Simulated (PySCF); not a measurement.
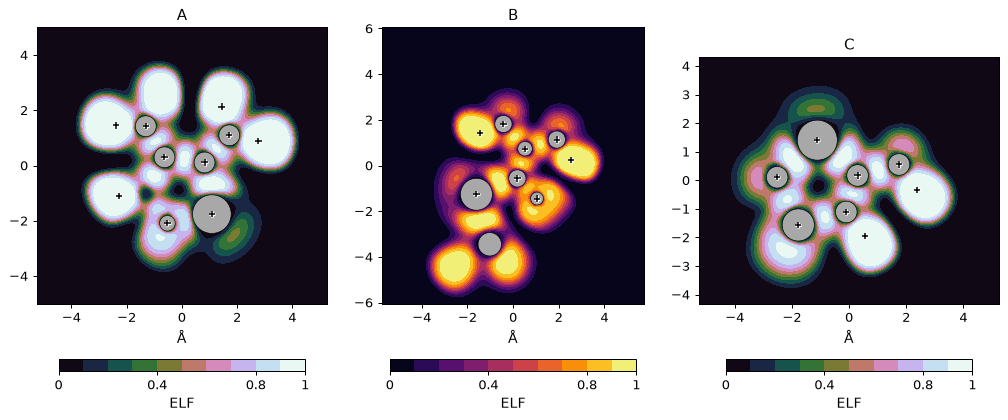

The electron localisation function of 3 systems, each on a plane through atoms (crosses mark nuclei in the plane; grey discs cover the cores).

Level of theory: PySCF 2.14.0, PBE0/pcSseg-1, SCF density, gas phase, non-relativistic.

System 1: C₅H₁₀SSi (SMILES CCC1=CSC[SiH2]1), the plane of atoms C2, C3 and Si7. Geometry: GFN2-xTB.

| atom | x (Å) | y (Å) | z (Å) |
| --- | --- | --- | --- |
| C | -2.3793 | -0.1324 | 0.1587 |
| C | -1.3369 | -0.4046 | -0.9238 |
| C | 0.0535 | -0.3263 | -0.3677 |
| C | 0.8328 | -1.4071 | -0.2522 |
| S | 2.4411 | -1.3262 | 0.4057 |
| C | 2.5112 | 0.4635 | 0.7516 |
| Si | 0.8447 | 1.2570 | 0.2462 |
| H | -2.2931 | -0.8667 | 0.9564 |
| H | -2.2332 | 0.8580 | 0.5835 |
| H | -3.3826 | -0.1882 | -0.2575 |
| H | -1.4461 | 0.3379 | -1.7187 |
| H | -1.5121 | -1.3925 | -1.3568 |
| H | 0.5501 | -2.4039 | -0.5560 |
| H | 2.7306 | 0.5689 | 1.8107 |
| H | 3.3581 | 0.8560 | 0.1949 |
| H | 1.0471 | 2.2576 | -0.8070 |
| H | 0.2072 | 1.8609 | 1.4212 |

System 2: C₆H₁₀O₂Si (SMILES C=C1[SiH2]O[C@H](OC)C1=C), the plane of atoms C2, Si3 and O4. Geometry: GFN2-xTB.

```xyz
19

C     2.4980   -1.1541    0.7158
C     1.5305   -0.3465    0.2903
Si    1.2532    1.4885    0.6373
O    -0.0967    1.5664   -0.2930
C    -0.6590    0.3222   -0.5962
O    -1.6381   -0.0343    0.3332
C    -2.7519    0.8317    0.3500
C     0.4051   -0.7570   -0.5513
C     0.2738   -1.8925   -1.2250
H     3.2984   -0.7862    1.3345
H     2.5283   -2.2050    0.4732
H     0.9647    1.7671    2.0428
H     2.1926    2.4100    0.0145
H    -1.1077    0.4185   -1.6018
H    -3.4156    0.4570    1.1260
H    -2.4491    1.8571    0.5802
H    -3.2671    0.8196   -0.6180
H    -0.5945   -2.0913   -1.8289
H     1.0253   -2.6618   -1.1910
```

System 3: C₃H₁₃NOSi₃, the plane of atoms N2, C1 and H10. Geometry: GFN2-xTB.

```csv
atom,x (Å),y (Å),z (Å)
C,-2.6426,1.0179,-0.5756
N,-1.5455,0.2596,-0.0143
C,-1.9082,-1.0009,0.5713
C,-0.2894,0.7369,-0.0677
O,-0.0397,1.8198,-0.5998
Si,1.2773,-0.1546,0.6029
Si,2.6882,1.6785,0.4288
Si,1.6859,-2.0612,-0.6590
H,-3.1361,0.4448,-1.3640
H,-2.2341,1.9365,-0.9929
H,-3.3735,1.2616,0.1992
H,-2.6586,-0.8474,1.3526
H,-2.3344,-1.6636,-0.1885
H,-1.0377,-1.4822,1.0079
H,0.9642,-0.5764,1.9929
H,2.1795,2.8893,1.0677
H,3.9679,1.3700,1.0931
H,3.0170,1.9645,-0.9667
H,0.6536,-3.1042,-0.5743
H,2.9300,-2.7019,-0.2266
H,1.8273,-1.7700,-2.0874
```

Q: Which map belongs to which system?

A: Panel A is system 2, C₆H₁₀O₂Si: the plane holds C, Si, O and H. C–C (1.33 Å): the ELF peaks at about 0.95 between the atoms (a short, multiple covalent bond). Panel B is system 3, C₃H₁₃NOSi₃: the plane holds C, N, O, Si and H. C–O (1.23 Å): the ELF peaks at about 0.85 between the atoms (a polar covalent bond). Panel C is system 1, C₅H₁₀SSi: the plane holds C, S, Si and H. C–C (1.34 Å): the ELF peaks at about 0.90 between the atoms: a multiple bond.

Run times: 3 timed runs behind this (PBE0/pcSseg-1 NMR shielding; inputs of 17 to 21 atoms) needed 64 s to 1.7 min of wall time each, on one thread of Arm Neoverse N1. The hosts were shared with other jobs.
